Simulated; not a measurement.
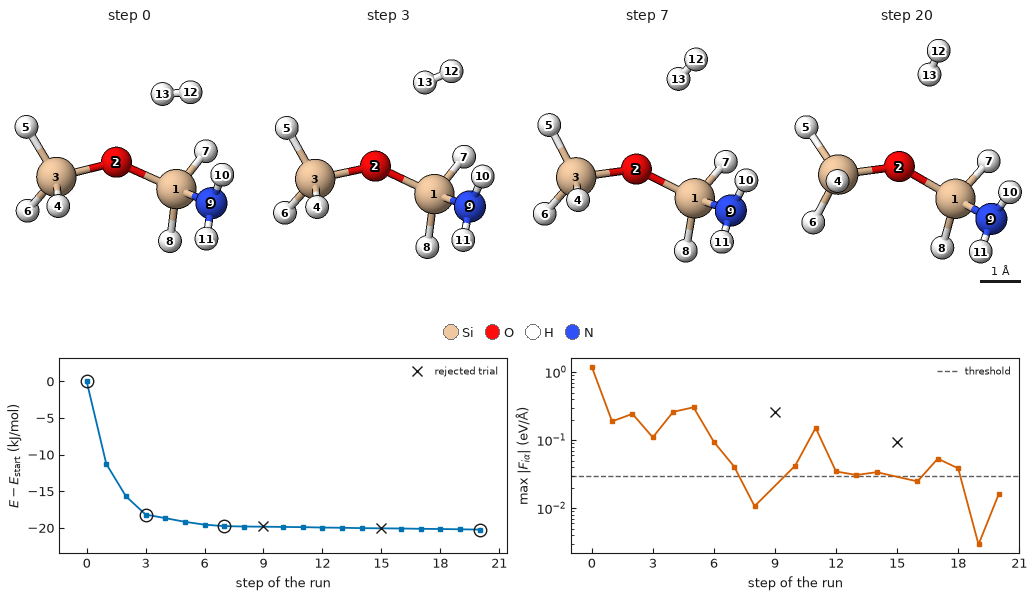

Frames of a relaxation of Si2NH9O, marked on the history of the run. A ball-and-stick model, seen face on.

The run was meant to prepare an end point of a later path (reaction) calculation, from a guessed geometry; whether the relaxed structure still is that end point isn't judged here.

Computed with an electronic-structure code, RKS B3LYP-D4/6-31G*.

The input:
```yaml
crystal:
  periodic: [false, false, false]
  atoms:
    - { symbol: Si, position_ang: [-0.154824, -0.049113, 0.100626] }
    - { symbol: O, position_ang: [-0.333946, -0.243168, 1.752563] }
    - { symbol: Si, position_ang: [-1.480892, -0.23037, 2.937047] }
    - { symbol: H, position_ang: [-2.67066, -1.040488, 2.548073] }
    - { symbol: H, position_ang: [-0.889894, -0.810544, 4.169406] }
    - { symbol: H, position_ang: [-1.944005, 1.154125, 3.229119] }
    - { symbol: H, position_ang: [1.294756, 0.105174, -0.130114] }
    - { symbol: H, position_ang: [-0.900651, 1.16729, -0.322617] }
    - { symbol: "N", position_ang: [-0.788739, -1.316722, -0.874951] }
    - { symbol: H, position_ang: [-0.449258, -2.267905, -0.814] }
    - { symbol: H, position_ang: [-1.758002, -1.287451, -1.164799] }
    - { symbol: H, position_ang: [1.38153, -2.10506, 0.842391] }
    - { symbol: H, position_ang: [1.077485, -1.926567, 1.455857] }
basis:
  gaussian: { orbitals: "6-31G*" }
hamiltonian:
  xc: b3lyp
  dispersion: d4
relax:
  f_tol: 0.03
  max_steps: 50
output:
  orbitals: {}
```

Command:
```bash
dft run input.yaml --threads 2 --pin off --max-ram 3072MiB --backend cpu --events-out ev --progress --plain --runs-dir out
```

What happens along the run?

H12 moves most after the best rigid fit: 1.41 Å. By element the largest moves are H 1.41 Å, N 0.44 Å, Si 0.27 Å, O 0.19 Å. Among the contacts that change: H12–H13 0.708 → 0.743 Å, Si1–O2 1.673 → 1.663 Å. Among the angles between lasting bonds that change: H7–Si1–N9 110.5° → 107.8°. Among other motions, groups turn about O2–Si3 by about 30°. Over 18 accepted moves (20 points after the start) the energy falls by 20.2 kJ/mol. The largest force component goes from 1.2 to 0.016 eV/Å. The line search rejected the trial steps at points 9, 15 of the run, counted from 0. The forces were under the threshold at step 8 (counted from 0), but the run went on from there. From step 0 to 3: H12 moves most (0.58 Å), energy −18.2 kJ/mol. From step 3 to 7: H12 moves most (0.53 Å), energy −1.58 kJ/mol. From step 7 to 20: H4 moves most (0.51 Å), energy −0.48 kJ/mol.

| step | E − E(0), kJ/mol | largest force component, eV/Å | note |
| --- | --- | --- | --- |
| 0 | 0.00 | 1.1991 |  |
| 1 | -11.26 | 0.1883 |  |
| 2 | -15.68 | 0.2428 |  |
| 3 | -18.16 | 0.1097 |  |
| 4 | -18.65 | 0.2598 |  |
| 5 | -19.15 | 0.3030 |  |
| 6 | -19.54 | 0.0942 |  |
| 7 | -19.74 | 0.0407 |  |
| 8 | -19.79 | 0.0107 |  |
| 9 | -19.75 | 0.2574 | rejected |
| 10 | -19.85 | 0.0423 |  |
| 11 | -19.88 | 0.1512 |  |
| 12 | -19.94 | 0.0346 |  |
| 13 | -19.97 | 0.0308 |  |
| 14 | -20.02 | 0.0338 |  |
| 15 | -20.01 | 0.0924 | rejected |
| 16 | -20.07 | 0.0247 |  |
| 17 | -20.11 | 0.0534 |  |
| 18 | -20.14 | 0.0384 |  |
| 19 | -20.17 | 0.0029 |  |
| 20 | -20.22 | 0.0163 |  |

Limits of the set-up: the start holds two separate molecules, 2.2 Å apart at their closest, whose relative position is a soft coordinate.

Run time: the B3LYP-D4/6-31G* relaxation behind this (13 atoms in its input) took 41 s of wall time on 2 threads of Arm Neoverse V2, with a peak memory of 0.18 GiB. The host was shared, and the program was a development build.
